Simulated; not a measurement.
# C2H4ClMg (SMILES C[CH][Mg][Cl]) (doublet): what the fields show

The calculation's input:

```
crystal:
  periodic: [false, false, false]
  atoms:
    - {symbol: C, position_ang: [-0.982683, 0.127956, -0.364726]}
    - {symbol: C, position_ang: [0.476726, 0.290896, -0.676451]}
    - {symbol: Cl, position_ang: [3.727912, -2.330996, 0.167980]}
    - {symbol: Mg, position_ang: [2.039142, -0.970237, -0.269905]}
    - {symbol: H, position_ang: [-1.598441, 0.154923, -1.286902]}
    - {symbol: H, position_ang: [-1.229748, -0.808085, 0.162432]}
    - {symbol: H, position_ang: [-1.358958, 0.963422, 0.260213]}
    - {symbol: H, position_ang: [0.678501, 1.241114, -1.200229]}
basis:
  gaussian: {orbitals: def2-TZVPD}
magnetization: {spin_polarized: true, initial_magnetization: 1}
hamiltonian: {xc: {name: PBE0}}
output: {forces: true, orbitals: {seedname: orbitals}}
```

Command:

```sh
dft run input.yaml --threads 2 --pin off --max-ram 4350MiB --events-out events.jsonl --progress --plain --runs-dir runs
```

Geometry: B3LYP-D3(BJ)/def2-SVP.

Computed with isolated molecule in a Gaussian basis; Kohn-Sham density functional theory, functional PBE0.

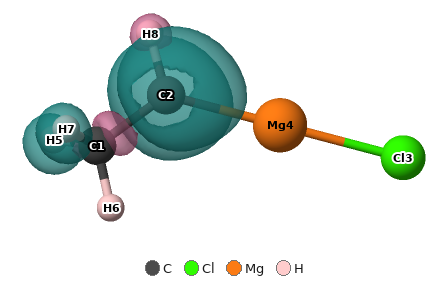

Figure 1. Isosurfaces of the spin density at +0.02 (teal) and −0.02 e/Å³ (pink), seen across its widest extent.

**Where is the unpaired spin?**

The unpaired spin (1 electron) lies mostly on C2 (about 0.7) and Mg4 (about 0.1), in electrons by Hirshfeld's partition.

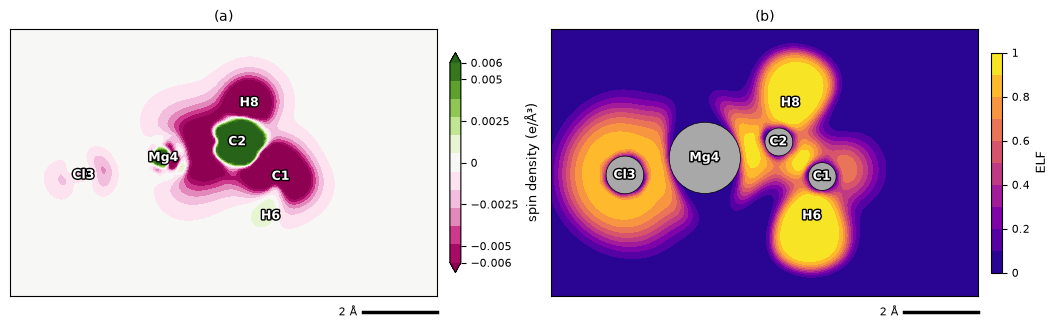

Figure 2. (a) spin density (α minus β); (b) electron localisation function on the plane of atoms C1, C2 and H8. Grey discs cover the atomic cores in the ELF map.

**What does the map show?**

The section cuts through C, Cl, Mg and H sites.
C–C (1.50 Å): the ELF peaks at about 0.95 between the atoms: a shared electron pair.
C–Mg (2.05 Å): the ELF peaks at about 0.95 in the valence shell of C, 0.8 Å from its nucleus, and is about 0.70 at the midpoint.
Mg–Cl (2.21 Å): the ELF peaks at about 0.85 in the valence shell of Cl, 0.9 Å from its nucleus, and falls to about 0.05 next to Mg; a largely ionic contact.
C–H (1.10 Å): the ELF climbs to about 1 towards the hydrogen, as it does in any bond to H: a covalent bond by its length.

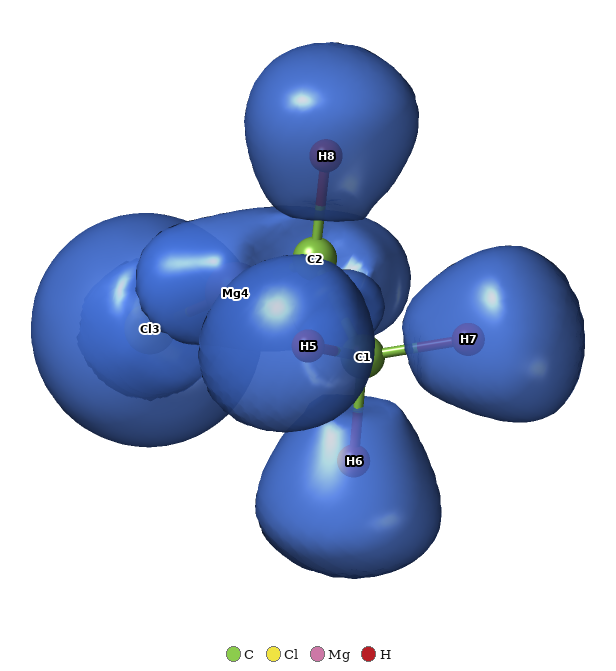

Figure 3. Isosurface of the electron localisation function at 0.8 (blue), seen at an oblique angle. Only the valence region is drawn (cores and ρ < 0.01 e/Å³ removed).

**Describe the localisation domains.**

The surface consists of one region between bonded C–C atoms (shared pairs), four regions around hydrogen nuclei, one lobe of the valence shell of C pointing towards Mg and one region wrapped around Cl (its valence shell).

Run time: the run behind this (8 atoms in its input) took 7.8 s (wall time) on 2 threads of Arm Neoverse V1. The host was shared, so the time is rough. The program was a development build.
